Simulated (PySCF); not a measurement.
# Two runs on C$_{6}$H$_{7}$FN$_{2}$Si

System: C$_{6}$H$_{7}$FN$_{2}$Si.
Method of run A: GIAO BHandHLYP/cc-pVDZ NMR shielding, non-relativistic, gas phase (PySCF 2.14.0).

The geometry comes from this level: GFN2-xTB. Text and figures count atoms from 1; the logs count them from 0 in places.

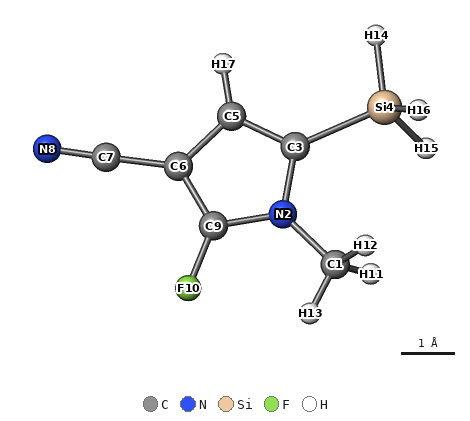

The input geometry (ball-and-stick view, seen at a tilt; atoms are numbered from 1 in the order of the input).

**Input file, run A**
```
{"job": {"xc": "BHandHLYP", "basis": "cc-pVDZ", "kind": "nmr", "pop": false}, "charge": 0, "multiplicity": 1}
C     -0.988491     1.773580     0.334309
N     -0.033410     0.726518     0.100221
C     -0.324168    -0.610535    -0.051031
Si    -2.059650    -1.309519     0.024311
C      0.862317    -1.271210    -0.255785
C      1.916267    -0.322047    -0.231197
C      3.284805    -0.568359    -0.397794
N      4.401254    -0.791742    -0.536779
C      1.298290     0.892218    -0.007547
F      1.830331     2.110443     0.103990
H     -1.701908     1.825331    -0.489573
H     -1.534940     1.586430     1.259921
H     -0.465275     2.725415     0.414258
H     -1.954723    -2.748722    -0.183300
H     -2.876342    -0.679262    -1.018906
H     -2.644655    -1.001897     1.334168
H      0.983300    -2.324613    -0.409176
```

The first line tells a small driver script what to run in PySCF; the rest is the geometry in Å.

Command:
```bash
OMP_NUM_THREADS=1 python <driver script> task.json out
```

Hardware: 1 CPU thread, shared host.

**Output (run A)**
```
coarse grid: 15696 points
cycle   1  E = -731.2835059713  dE =  2.202e+00  |g| = 7.061e-01  |ddm| = 7.903e+00
cycle   2  E = -731.1871973101  dE =  9.631e-02  |g| = 1.013e+00  |ddm| = 2.535e+00
cycle   3  E = -731.4073337792  dE = -2.201e-01  |g| = 1.109e-01  |ddm| = 1.530e+00
cycle   4  E = -731.4087182751  dE = -1.384e-03  |g| = 8.754e-02  |ddm| = 2.471e-01
cycle   5  E = -731.4103640119  dE = -1.646e-03  |g| = 1.515e-02  |ddm| = 1.331e-01
cycle   6  E = -731.4104138936  dE = -4.988e-05  |g| = 4.641e-03  |ddm| = 2.734e-02
cycle   7  E = -731.4104184343  dE = -4.541e-06  |g| = 1.265e-03  |ddm| = 7.662e-03
final grid: 150368 points
cycle   8  E = -731.4302888954  dE = -1.230e-05  |g| = 3.349e-03  |ddm| = 3.463e-02
cycle   9  E = -731.4302878113  dE =  1.084e-06  |g| = 4.206e-03  |ddm| = 1.168e-02
cycle  10  E = -731.4302918192  dE = -4.008e-06  |g| = 4.236e-04  |ddm| = 6.065e-03
cycle  11  E = -731.4302918575  dE = -3.834e-08  |g| = 2.043e-04  |ddm| = 9.598e-04
cycle  12  E = -731.4302918652  dE = -7.650e-09  |g| = 9.400e-05  |ddm| = 3.953e-04
cycle  13  E = -731.4302918672  dE = -1.989e-09  |g| = 2.690e-05  |ddm| = 1.490e-04
cycle  14  E = -731.4302918673  dE = -1.769e-10  |g| = 8.305e-06  |ddm| = 5.201e-05
converged SCF energy = -731.4302918673

GIAO shielding tensors (ppm)
atom      isotropic    diamagn.    paramagn.     s11        s22        s33       span
  0 C      170.072     246.129     -76.057    150.794    160.409    199.014     48.221
  1 N      115.801     321.876    -206.075     37.671    116.798    192.935    155.265
  2 C       84.555     253.960    -169.405     12.357     84.699    156.609    144.252
  3 Si     507.294     883.803    -376.509    484.591    509.572    527.720     43.129
  4 C       74.013     256.219    -182.206    -19.432     72.663    168.809    188.241
  5 C      118.494     255.045    -136.551     79.325    104.612    171.544     92.219
  6 C       92.143     264.313    -172.170    -13.649     -9.691    299.770    313.419
  7 N      -18.591     343.286    -361.877   -183.858   -114.310    242.396    426.254
  8 C       44.319     255.304    -210.985    -19.371     60.295     92.033    111.404
  9 F      329.707     470.974    -141.267    236.315    335.955    416.851    180.536
 10 H       28.578      30.412      -1.834     23.788     26.993     34.953     11.165
 11 H       28.579      30.421      -1.841     23.777     27.017     34.944     11.167
 12 H       28.005      29.327      -1.322     22.115     28.712     33.187     11.072
 13 H       27.790      30.241      -2.451     23.698     26.651     33.021      9.323
 14 H       27.626      30.644      -3.017     23.931     26.045     32.903      8.972
 15 H       27.626      30.640      -3.015     23.936     26.031     32.910      8.974
 16 H       25.201      32.926      -7.725     22.294     25.321     27.988      5.694
```

The input of run B differs as follows (lines with − go, lines with + come):
```diff
-"xc": "BHandHLYP"
-"basis": "cc-pVDZ"
+"xc": "PBE0"
+"basis": "6-31G*"
```

What does this change do to the results?

The total energies belong to different models, so their difference says nothing on which is more stable or more accurate. The HOMO goes from −7.59 to −6.63 eV. The LUMO goes from 0.98 to 0.03 eV. The dipole moment goes from 6.44 to 6.40 D. Of all shieldings, the largest change is that of Si4, by −37.0 ppm. The functional changes from BHandHLYP to PBE0. The number of SCF iterations is the same. The basis functions go from 179 to 158.

**Output (run B)**
```
coarse grid: 15696 points
cycle   1  E = -730.9871872522  dE =  1.828e+00  |g| = 6.615e-01  |ddm| = 4.504e+00
cycle   2  E = -730.7445379815  dE =  2.426e-01  |g| = 1.237e+00  |ddm| = 2.039e+00
cycle   3  E = -731.0824613288  dE = -3.379e-01  |g| = 1.776e-01  |ddm| = 1.443e+00
cycle   4  E = -731.0879942123  dE = -5.533e-03  |g| = 9.043e-02  |ddm| = 2.296e-01
cycle   5  E = -731.0896106473  dE = -1.616e-03  |g| = 2.936e-02  |ddm| = 1.077e-01
cycle   6  E = -731.0898123926  dE = -2.017e-04  |g| = 6.356e-03  |ddm| = 3.436e-02
cycle   7  E = -731.0898205697  dE = -8.177e-06  |g| = 2.036e-03  |ddm| = 7.638e-03
final grid: 150368 points
cycle   8  E = -731.0104213862  dE = -3.087e-05  |g| = 8.352e-03  |ddm| = 3.231e-02
cycle   9  E = -731.0103990982  dE =  2.229e-05  |g| = 1.307e-02  |ddm| = 2.036e-02
cycle  10  E = -731.0104383175  dE = -3.922e-05  |g| = 1.695e-03  |ddm| = 1.312e-02
cycle  11  E = -731.0104390132  dE = -6.956e-07  |g| = 3.663e-04  |ddm| = 2.030e-03
cycle  12  E = -731.0104390424  dE = -2.919e-08  |g| = 1.225e-04  |ddm| = 4.717e-04
cycle  13  E = -731.0104390455  dE = -3.111e-09  |g| = 3.325e-05  |ddm| = 1.535e-04
cycle  14  E = -731.0104390457  dE = -2.312e-10  |g| = 1.577e-05  |ddm| = 5.199e-05
converged SCF energy = -731.0104390457

GIAO shielding tensors (ppm)
atom      isotropic    diamagn.    paramagn.     s11        s22        s33       span
  0 C      166.092     248.734     -82.642    145.853    155.977    196.446     50.592
  1 N      119.417     330.716    -211.298     49.620    120.700    187.931    138.311
  2 C       90.804     254.836    -164.032     28.212     90.186    154.015    125.803
  3 Si     470.316     884.726    -414.410    444.874    474.087    491.987     47.113
  4 C       77.431     259.759    -182.328     -4.922     72.001    165.213    170.134
  5 C      120.843     259.183    -138.340     87.434    104.561    170.536     83.102
  6 C       93.552     255.984    -162.432     -7.513     -3.857    292.028    299.541
  7 N       -9.444     344.800    -354.244   -169.218   -104.327    245.213    414.432
  8 C       49.173     252.221    -203.048     -3.184     62.520     88.183     91.366
  9 F      313.782     470.071    -156.289    217.646    316.580    407.121    189.475
 10 H       29.007      30.261      -1.254     24.151     27.614     35.256     11.105
 11 H       29.007      30.267      -1.260     24.137     27.638     35.245     11.108
 12 H       28.607      29.642      -1.035     22.864     29.411     33.545     10.682
 13 H       27.856      29.768      -1.912     23.933     26.930     32.704      8.771
 14 H       27.698      30.372      -2.674     24.069     26.271     32.754      8.685
 15 H       27.698      30.368      -2.670     24.076     26.257     32.762      8.687
 16 H       25.931      30.588      -4.657     22.873     26.532     28.387      5.514
```

**The two runs side by side**

| quantity | run A | run B |
| --- | --- | --- |
| outcome | converged | converged |
| total energy (hartree) | −731.430292 | −731.010439 |
| HOMO (eV) | −7.59 | −6.63 |
| LUMO (eV) | 0.98 | 0.03 |
| dipole moment (D) | 6.44 | 6.40 |
| shielding of C1 (ppm) | 170.1 | 166.1 |
| shielding of N2 (ppm) | 115.8 | 119.4 |
| shielding of C3 (ppm) | 84.6 | 90.8 |
| shielding of Si4 (ppm) | 507.3 | 470.3 |
| shielding of N8 (ppm) | −18.6 | −9.4 |
| shielding of C9 (ppm) | 44.3 | 49.2 |
| shielding of F10 (ppm) | 329.7 | 313.8 |
| SCF iterations | 14 | 14 |
| basis functions | 179 | 158 |
| wall time (shared host) | 25 s | 20 s |

Hardware used for the timed runs behind this: one thread of Arm Neoverse V2. The machines were shared with other jobs.
